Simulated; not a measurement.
**La3Ag3C: geometry relaxation (part 1 of 3)**

The run: geometry relaxation of La3Ag3C (slab, 7 atoms in the cell). Method and program: DFT, PBE, dispersion d3bj, paw_fr, spin-orbit coupling.

The run did not end well. The input holds or restrains some coordinates. Forces given for the steps count only the free coordinates. Figures and captions count atoms from 1; the log counts them from 0 in places.

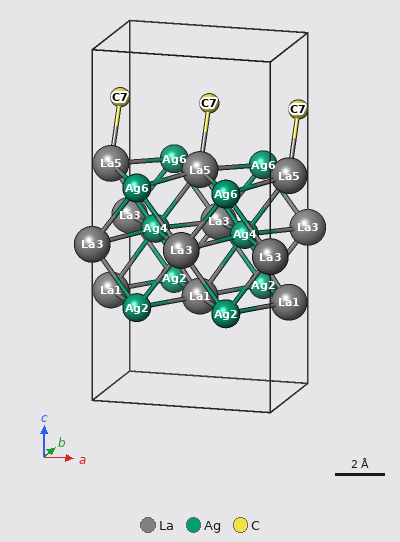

The structure as given in the input (ball-and-stick view of the 2 × 1 repeat of the cell, with the vacuum cut short, seen slightly off an axis; atoms are numbered from 1 in the order of the input). An atom can appear more than once, as a periodic image.

Input
```yaml
crystal:
  lattice:
    - [3.8306450866, 0.0, 0.0]
    - [0.0, 5.4173502341, 0.0]
    - [0.0, 0.0, 24.4173502341]
  atoms:
    - { symbol: La, position: [0.0, 0.5, 0.3481131211] }
    - { symbol: Ag, position: [0.5, 0.0, 0.3481131211] }
    - { symbol: La, position: [0.0, 0.0, 0.4527438114] }
    - { symbol: Ag, position: [0.5, 0.5, 0.4604883105] }
    - { symbol: La, position: [0.0, 0.5, 0.5679264125] }
    - { symbol: Ag, position: [0.5, 0.0, 0.5558925127] }
    - { symbol: C, position: [0.0, 0.75, 0.6703126246] }
basis:
  ecutwfc: 420
kpoints:
  mp_grid: { grid: [8, 6, 1] }
hamiltonian:
  xc: pbe
  dispersion: d3bj
  pseudopotentials: { kind: paw_fr }
scf:
  occupations: { method: gaussian, width: 0.1 }
output:
  forces: true
  eigenvalues: true
relax:
  adjacent_minimum: "off"
  f_tol: 0.02
  max_steps: 25
  constraints: [{ sites: [0, 1, 2, 3, 4, 5] }, { site: 6, fix: xy }]
efield:
  axis: 3
  dipole_correction: true
  ramp_width: 0.04
magnetization:
  noncollinear: true
  spin_orbit: true
```

Run on 4 threads of AMD EPYC (Zen 3), 64 GiB of memory available, shared host.

Run as:
```bash
dft run input.yaml --threads 4 --pin off --max-ram 10240MiB --backend cpu --events-out ev --progress --plain --runs-dir out
```

Output
```
Engine: dft, x86_64-unknown-linux-gnu
Pseudopotentials: kind: paw_fr
Pseudopotential: La, paw_fr, valence charge 11, recommended cutoff 420 eV (normal), La.paw#standard-fr
Pseudopotential: Ag, paw_fr, valence charge 19, recommended cutoff 420 eV (normal), Ag.paw#standard-fr
Pseudopotential: C, paw_fr, valence charge 4, recommended cutoff 420 eV (normal), C.paw#standard-fr
Functional definition: PBE
  parameter kappa = 0.804
  parameter beta = 0.06672455060314922
  exchange = pbe_x(kappa = kappa, mu = beta*pi^2/3)
  correlation = pbe_c(beta = beta)
non-collinear run that drives no moment, with spin-orbit: no starting moment large enough to seed its density (crystal.atoms[].spin), no starting occupations that ask for one, no magnetisation constraint and no magnetic field, so the semilocal B_xc is pinned to zero
Crystal: 7 atoms, lattice volume = 506.708 Å³
Basis set: ecut = 420 eV, 9875 PW (Γ), exchange–correlation on 54×80×360 points (8 copies of the dense FFT grid, shifted against one another)
Bands: 114, of which v1, the nominal top of the filled ones, is band 94 counted from 1 (93 counted from 0)
Symmetry: 2 space group operations + 2 with time reversal
Space group: Pm (ITA 6), of the structure as read, at distance tolerance 8.0e-5 Å
k-points: 20 of 48 (time reversal used)
Projection manifold: j_resolved (fully-relativistic pseudo-atomic orbitals)
Non-local potential: La, projectors of the file, l = 0: 3, l = 1: 4, l = 2: 4, l = 3: 6
Non-local potential: Ag, projectors of the file, l = 0: 3, l = 1: 4, l = 2: 4, l = 3: 2
Non-local potential: C, projectors of the file, l = 0: 2, l = 1: 4, l = 2: 2
PAW form: soft (Blöchl's): semilocal exchange-correlation on the pseudo side does not see the compensation charge
PAW one-centre angular grid: La, 590 points (default); XC on 64 Gauss nodes
PAW one-centre angular grid: Ag, 590 points (default); XC on 96 Gauss nodes
PAW one-centre angular grid: C, 110 points (default); XC on 64 Gauss nodes
Initial density: superposition of atomic densities (neutral atoms: chi_scale 0, normalization atom)
Initial wavefunctions: pseudopotential atomic-orbital guess
Functional: x = pbe(κ = 0.804, μ = 0.2195149727645171), c = pbe(β = 0.06672455060314922)
SCF iter   1: F=—  HF=-41794.651669 eV  |F-HF|=—  |Δ(HF+E_count)|=         —  Δρ=4.81e-2  dr2=5.16e1  dr2_m=0.00e0 (ungated)  ethr=3.10e-3  |M|=0.00e0 ∫|m|=0.00e0 μB  |m|>n=0.0e0 m-floor=0.0e0 τ_xc=0.0e0  β_m=1.00  p=-0.000 e·Å  D=-1.58e-8 V/Å  ΔV_dip=0.00 eV  dr2_dipole=2.32e1  V_vac-E_F(+/−)=6.03/6.03 eV  ⟨swp⟩=8.8  Hψ=12782  notcnv=0
efield: sawtooth ramp at fractional position 0.9892 (placed from the atoms, in the widest stretch of the axis that holds none; the zero of the levels goes with the place), width 0.0400; the density the first Hamiltonian is built on has a dipole p = -0.000 e·Å; the dipole correction subtracts the counter field D = -1.58e-8 V/Å, which shifts the + side's vacuum level by +0.00 eV against the − side's; the planar-averaged density in the ramp window peaks in size at 2.1e-7 e/Å³
preconditioner: auto → LDOS  [metal: Δε(μ)=0.001 eV  Ē_g=7.909 eV  σ=0.100 eV  W_gap=0.00  n_scr=72 (ndim 8)  ℏωp=13.2 eV  f_vac=0.551  D(μ)=7.16/eV (n_scr^D=30)  β→1.0]
spin=Noncollinear: LDOS preconditioning applied to the charge; magnetization (m_x, m_y, m_z) channels mix plain (no charge-response kernel on spin).
SCF iter   2: F=—  HF=-41795.187877 eV  |F-HF|=—  |Δ(HF+E_count)|=   5.36e-1  Δρ=6.08e-2  dr2=9.78e1  dr2_m=0.00e0 (ungated)  ethr=3.10e-3  |M|=0.00e0 ∫|m|=0.00e0 μB  |m|>n=0.0e0 m-floor=0.0e0 τ_xc=0.0e0  β_m=0.67  p=-0.526 e·Å  D=-1.88e-1 V/Å  ΔV_dip=4.59 eV  dr2_dipole=4.82e1  V_vac-E_F(+/−)=6.83/2.25 eV  ⟨swp⟩=11.2  Hψ=9261  notcnv=0  defer=181
SCF iter   3: F=—  HF=-41791.406543 eV  |F-HF|=—  |Δ(HF+E_count)|=    3.78e0  Δρ=1.26e-2  dr2=2.51e0  dr2_m=0.00e0 (ungated)  ethr=3.10e-3  |M|=0.00e0 ∫|m|=0.00e0 μB  |m|>n=0.0e0 m-floor=0.0e0 τ_xc=0.0e0  β_m=0.66  p=-0.250 e·Å  D=-8.93e-2 V/Å  ΔV_dip=2.18 eV  dr2_dipole=5.01e-2  V_vac-E_F(+/−)=6.19/4.01 eV  ⟨swp⟩=7.8  Hψ=8172  notcnv=0  defer=14
SCF iter   4: F=—  HF=-41791.254303 eV  |F-HF|=—  |Δ(HF+E_count)|=   1.52e-1  Δρ=4.11e-3  dr2=5.42e-1  dr2_m=0.00e0 (ungated)  ethr=2.67e-3  |M|=0.00e0 ∫|m|=0.00e0 μB  |m|>n=0.0e0 m-floor=0.0e0 τ_xc=0.0e0  β_m=0.72  p=-0.270 e·Å  D=-9.63e-2 V/Å  ΔV_dip=2.35 eV  dr2_dipole=1.40e-1  V_vac-E_F(+/−)=6.14/3.79 eV  ⟨swp⟩=2.7  Hψ=3747  notcnv=0  defer=153
SCF iter   5: F=—  HF=-41791.227734 eV  |F-HF|=—  |Δ(HF+E_count)|=   2.66e-2  Δρ=3.47e-3  dr2=1.43e-1  dr2_m=0.00e0 (ungated)  ethr=5.76e-4  |M|=0.00e0 ∫|m|=0.00e0 μB  |m|>n=0.0e0 m-floor=0.0e0 τ_xc=0.0e0  β_m=0.61  p=-0.318 e·Å  D=-1.14e-1 V/Å  ΔV_dip=2.77 eV  dr2_dipole=8.10e-3  V_vac-E_F(+/−)=6.10/3.33 eV  ⟨swp⟩=4.6  Hψ=3904  notcnv=0  defer=155
SCF iter   6: F=—  HF=-41791.217239 eV  |F-HF|=—  |Δ(HF+E_count)|=   1.05e-2  Δρ=1.38e-3  dr2=3.43e-2  dr2_m=0.00e0 (ungated)  ethr=1.53e-4  |M|=0.00e0 ∫|m|=0.00e0 μB  |m|>n=0.0e0 m-floor=0.0e0 τ_xc=0.0e0  β_m=0.55  p=-0.332 e·Å  D=-1.19e-1 V/Å  ΔV_dip=2.90 eV  dr2_dipole=1.47e-2  V_vac-E_F(+/−)=6.07/3.17 eV  ⟨swp⟩=2.5  Hψ=3278  notcnv=0  defer=151
SCF iter   7: F=—  HF=-41791.216149 eV  |F-HF|=—  |Δ(HF+E_count)|=   1.09e-3  Δρ=4.67e-4  dr2=4.80e-3  dr2_m=0.00e0 (ungated)  ethr=3.65e-5  |M|=0.00e0 ∫|m|=0.00e0 μB  |m|>n=0.0e0 m-floor=0.0e0 τ_xc=0.0e0  β_m=0.61  p=-0.333 e·Å  D=-1.19e-1 V/Å  ΔV_dip=2.90 eV  dr2_dipole=1.14e-3  V_vac-E_F(+/−)=6.04/3.14 eV  ⟨swp⟩=2.4  Hψ=3282  notcnv=0  defer=149
SCF iter   8: F=—  HF=-41791.216076 eV  |F-HF|=—  |Δ(HF+E_count)|=   7.26e-5  Δρ=2.82e-4  dr2=1.12e-3  dr2_m=0.00e0 (ungated)  ethr=5.11e-6  |M|=0.00e0 ∫|m|=0.00e0 μB  |m|>n=0.0e0 m-floor=0.0e0 τ_xc=0.0e0  β_m=0.63  p=-0.330 e·Å  D=-1.18e-1 V/Å  ΔV_dip=2.88 eV  dr2_dipole=1.83e-4  V_vac-E_F(+/−)=6.03/3.15 eV  ⟨swp⟩=2.0  Hψ=3962  notcnv=0  defer=147
SCF iter   9: F=—  HF=-41791.216121 eV  |F-HF|=—  |Δ(HF+E_count)|=   4.44e-5  Δρ=1.48e-4  dr2=1.80e-4  dr2_m=0.00e0 (ungated)  ethr=1.19e-6  |M|=0.00e0 ∫|m|=0.00e0 μB  |m|>n=0.0e0 m-floor=0.0e0 τ_xc=0.0e0  β_m=0.55  p=-0.330 e·Å  D=-1.18e-1 V/Å  ΔV_dip=2.88 eV  dr2_dipole=1.44e-5  V_vac-E_F(+/−)=6.02/3.14 eV  ⟨swp⟩=2.0  Hψ=3068  notcnv=0  defer=147
SCF iter  10: F=—  HF=-41791.216104 eV  |F-HF|=—  |Δ(HF+E_count)|=   1.70e-5  Δρ=5.31e-5  dr2=2.97e-5  dr2_m=0.00e0 (ungated)  ethr=1.91e-7  |M|=0.00e0 ∫|m|=0.00e0 μB  |m|>n=0.0e0 m-floor=0.0e0 τ_xc=0.0e0  β_m=0.78  p=-0.331 e·Å  D=-1.18e-1 V/Å  ΔV_dip=2.88 eV  dr2_dipole=1.69e-6  V_vac-E_F(+/−)=6.01/3.13 eV  ⟨swp⟩=2.1  Hψ=3333  notcnv=0  defer=147
SCF iter  11: F=—  HF=-41791.216109 eV  |F-HF|=—  |Δ(HF+E_count)|=   5.15e-6  Δρ=3.93e-5  dr2=1.34e-5  dr2_m=0.00e0 (ungated)  ethr=1.06e-8  |M|=0.00e0 ∫|m|=0.00e0 μB  |m|>n=0.0e0 m-floor=0.0e0 τ_xc=0.0e0  β_m=0.71  p=-0.331 e·Å  D=-1.18e-1 V/Å  ΔV_dip=2.88 eV  dr2_dipole=6.10e-7  V_vac-E_F(+/−)=6.01/3.13 eV  ⟨swp⟩=31.4  Hψ=18021  notcnv=0
iter 12 did not close the SCF: its close was put off until two iterations running show no level that it waits for move by more than its bar (scf_convergence_deferred on its scf_iter line)
SCF iter  12: F=-41791.216106 eV  HF=-41791.216108 eV  |F-HF|=2.66e-6  |Δ(HF+E_count)|=   4.41e-7  Δρ=1.64e-5  dr2=3.50e-6  dr2_m=0.00e0 (ungated)  ethr=1.06e-8  |M|=0.00e0 ∫|m|=0.00e0 μB  |m|>n=0.0e0 m-floor=0.0e0 τ_xc=0.0e0  β_m=0.75  p=-0.330 e·Å  D=-1.18e-1 V/Å  ΔV_dip=2.88 eV  dr2_dipole=6.61e-7  V_vac-E_F(+/−)=6.01/3.12 eV  ⟨swp⟩=7.8  Hψ=9609  notcnv=0
SCF iter  13: F=-41791.216109 eV  HF=-41791.216109 eV  |F-HF|=1.44e-7  |Δ(HF+E_count)|=   5.66e-7  Δρ=5.44e-6  dr2=3.13e-7  dr2_m=0.00e0 (ungated)  ethr=3.73e-9  |M|=0.00e0 ∫|m|=0.00e0 μB  |m|>n=0.0e0 m-floor=0.0e0 τ_xc=0.0e0  p=-0.330 e·Å  D=-1.18e-1 V/Å  ΔV_dip=2.88 eV  dr2_dipole=2.01e-8  V_vac-E_F(+/−)=6.00/3.12 eV  ⟨swp⟩=2.9  Hψ=7111  notcnv=0
SCF 1 converged in 13 iterations: F = -41791.216109 eV  dr2 = 3.13e-7
  greatest PAW one-centre occupation: 1.001 electrons in one spin orbital (limit 2), on the Ag atom at site 3 (counted from 0), in its partial waves of l = 0
relax step   1: F+E_penalty+E_count = -41791.21610868 eV  Δ(F+E_penalty+E_count) = +0.000e0 eV  max|allowed force component| = 1.978e0 eV/Å  Δτ_max = 0.0000 Å  (13 SCF iters, dr2 threshold 1.00e-5 eV, accepted)
Projection manifold: j_resolved (fully-relativistic pseudo-atomic orbitals)
Initial density: handed on by an earlier stage of this run
Initial wavefunctions: those handed on with the density
SCF iter   1: F=—  HF=-41791.715142 eV  |F-HF|=—  |Δ(HF+E_count)|=         —  Δρ=1.29e-2  dr2=7.77e0  dr2_m=0.00e0 (ungated)  ethr=3.10e-3  |M|=0.00e0 ∫|m|=0.00e0 μB  |m|>n=0.0e0 m-floor=0.0e0 τ_xc=0.0e0  β_m=1.00  p=-0.330 e·Å  D=-1.18e-1 V/Å  ΔV_dip=2.88 eV  dr2_dipole=3.32e0  V_vac-E_F(+/−)=6.12/3.24 eV  ⟨swp⟩=3.6  Hψ=4044  notcnv=0  defer=88
efield: sawtooth ramp at fractional position 0.9892 (handed on by an earlier solve), width 0.0400; the density the first Hamiltonian is built on has a dipole p = -0.330 e·Å; the dipole correction subtracts the counter field D = -1.18e-1 V/Å, which shifts the + side's vacuum level by +2.88 eV against the − side's; the planar-averaged density in the ramp window peaks in size at 7.3e-7 e/Å³
preconditioner: auto → LDOS  [metal: Δε(μ)=0.022 eV  Ē_g=8.243 eV  σ=0.100 eV  W_gap=0.12  n_scr=72 (ndim 8)  ℏωp=13.2 eV  f_vac=0.572  D(μ)=9.68/eV (n_scr^D=50)  β→1.0]
spin=Noncollinear: LDOS preconditioning applied to the charge; magnetization (m_x, m_y, m_z) channels mix plain (no charge-response kernel on spin).
SCF iter   2: F=—  HF=-41791.628052 eV  |F-HF|=—  |Δ(HF+E_count)|=   8.71e-2  Δρ=5.26e-3  dr2=7.02e-1  dr2_m=0.00e0 (ungated)  ethr=3.10e-3  |M|=0.00e0 ∫|m|=0.00e0 μB  |m|>n=0.0e0 m-floor=0.0e0 τ_xc=0.0e0  β_m=0.85  p=-0.357 e·Å  D=-1.27e-1 V/Å  ΔV_dip=3.11 eV  dr2_dipole=2.87e-1  V_vac-E_F(+/−)=6.19/3.08 eV  ⟨swp⟩=2.0  Hψ=2768  notcnv=0  defer=127
SCF iter   3: F=—  HF=-41791.615878 eV  |F-HF|=—  |Δ(HF+E_count)|=   1.22e-2  Δρ=2.39e-3  dr2=1.20e-1  dr2_m=0.00e0 (ungated)  ethr=7.46e-4  |M|=0.00e0 ∫|m|=0.00e0 μB  |m|>n=0.0e0 m-floor=0.0e0 τ_xc=0.0e0  β_m=0.72  p=-0.343 e·Å  D=-1.22e-1 V/Å  ΔV_dip=2.99 eV  dr2_dipole=4.22e-2  V_vac-E_F(+/−)=6.12/3.13 eV  ⟨swp⟩=2.0  Hψ=2335  notcnv=0  defer=153
SCF iter   4: F=—  HF=-41791.613645 eV  |F-HF|=—  |Δ(HF+E_count)|=   2.23e-3  Δρ=5.76e-4  dr2=7.66e-3  dr2_m=0.00e0 (ungated)  ethr=1.28e-4  |M|=0.00e0 ∫|m|=0.00e0 μB  |m|>n=0.0e0 m-floor=0.0e0 τ_xc=0.0e0  β_m=0.79  p=-0.341 e·Å  D=-1.22e-1 V/Å  ΔV_dip=2.98 eV  dr2_dipole=2.04e-3  V_vac-E_F(+/−)=6.10/3.12 eV  ⟨swp⟩=1.0  Hψ=2124  notcnv=0  defer=153
SCF iter   5: F=—  HF=-41791.613432 eV  |F-HF|=—  |Δ(HF+E_count)|=   2.13e-4  Δρ=3.05e-4  dr2=5.50e-4  dr2_m=0.00e0 (ungated)  ethr=8.15e-6  |M|=0.00e0 ∫|m|=0.00e0 μB  |m|>n=0.0e0 m-floor=0.0e0 τ_xc=0.0e0  β_m=0.66  p=-0.338 e·Å  D=-1.21e-1 V/Å  ΔV_dip=2.95 eV  dr2_dipole=3.85e-5  V_vac-E_F(+/−)=6.07/3.12 eV  ⟨swp⟩=2.0  Hψ=3008  notcnv=0  defer=146
SCF iter   6: F=—  HF=-41791.613321 eV  |F-HF|=—  |Δ(HF+E_count)|=   1.11e-4  Δρ=9.55e-5  dr2=1.17e-4  dr2_m=0.00e0 (ungated)  ethr=5.85e-7  |M|=0.00e0 ∫|m|=0.00e0 μB  |m|>n=0.0e0 m-floor=0.0e0 τ_xc=0.0e0  β_m=0.64  p=-0.336 e·Å  D=-1.20e-1 V/Å  ΔV_dip=2.93 eV  dr2_dipole=4.76e-5  V_vac-E_F(+/−)=6.05/3.12 eV  ⟨swp⟩=2.0  Hψ=3931  notcnv=0  defer=146
SCF iter   7: F=-41791.613263 eV  HF=-41791.613301 eV  |F-HF|=3.79e-5  |Δ(HF+E_count)|=   1.97e-5  Δρ=5.53e-5  dr2=4.46e-5  dr2_m=0.00e0 (ungated)  ethr=1.06e-7  |M|=0.00e0 ∫|m|=0.00e0 μB  |m|>n=0.0e0 m-floor=0.0e0 τ_xc=0.0e0  p=-0.334 e·Å  D=-1.19e-1 V/Å  ΔV_dip=2.91 eV  dr2_dipole=4.34e-6  V_vac-E_F(+/−)=6.04/3.13 eV  ⟨swp⟩=20.8  Hψ=13950  notcnv=0
SCF 2 converged in 7 iterations: F = -41791.613263 eV  dr2 = 4.46e-5
relax step   2: F+E_penalty+E_count = -41791.61326345 eV  Δ(F+E_penalty+E_count) = -3.972e-1 eV  max|allowed force component| = 2.083e0 eV/Å  Δτ_max = 0.1950 Å  (7 SCF iters, dr2 threshold 1.00e-4 eV, accepted)
Projection manifold: j_resolved (fully-relativistic pseudo-atomic orbitals)
```

The run behind this (7 atoms in its input) was stopped at its time limit after 6.7 min of wall time on 4 threads of AMD EPYC 7R43 (Zen 3). The machine was shared, so the time is rough. The program was a development build.
